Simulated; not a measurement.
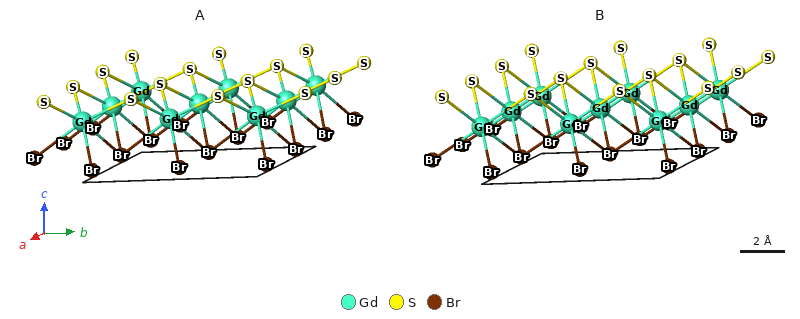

Two geometries of a slab of composition GdSBr (coarse preliminary run), drawn at one scale. One is the start of a relaxation, the other its converged end. The picture is a ball-and-stick view of the 2 × 2 repeat of the cell, outlined in the plane, without the vacuum, seen slightly off an axis.

Theory: DFT PBE+U+D3(BJ), scalar-relativistic, plane waves, PAW. (plane-wave cutoff 420 eV; k-point mesh 6 × 6 × 1; occupations gaussian; smearing width 0.1 eV; U Gd 6.0 eV; collinear spin; cell and atoms relaxed; force threshold 0.05 eV/Å; at most 80 steps)

> Which one is relaxed?

Structure A is the relaxed one. The energy falls by 0.882 eV per cell of the calculation in 5 accepted moves (6 points after the start). Largest force component: 3.4 eV/Å at the start, 0.0027 eV/Å at the end. At 1 point the geometry stayed and the basis and grid were re-selected for the new cell (energy shift of 0.3 meV per cell of the calculation at most each time). The atom that moves furthest relative to the cell and the layer's centre is the S atom (0.27 Å along the normal (−c)). Largest moves by element: S 0.27 Å, Gd 0.22 Å, Br 0.06 Å. In the plane the drawn cell goes a 8.344 → 8.198 Å (−1.8 %), b 8.344 → 8.198 Å (−1.8 %). Near-neighbour distances that change, for instance: Gd–S 2.948 → 2.656 Å, Br–Gd 2.948 → 3.010 Å. Among the angles between lasting bonds that change: S–Gd–Br 180.0° → 168.9°, Gd–S–Gd 90.1° → 101.0°, S–Gd–S 90.1° → 101.0°.

The PBE+U+D3(BJ) cell relaxation behind this (3 atoms in its input) took 24 s on 4 threads of Intel Xeon Platinum 8488C (Sapphire Rapids), with a peak memory of 1 GiB. Command: `dft run input.yaml --threads 4 --pin off --max-ram 10240MiB --backend cpu --events-out ev --progress --plain --runs-dir out`. The host was shared with other jobs. The program was a development build.
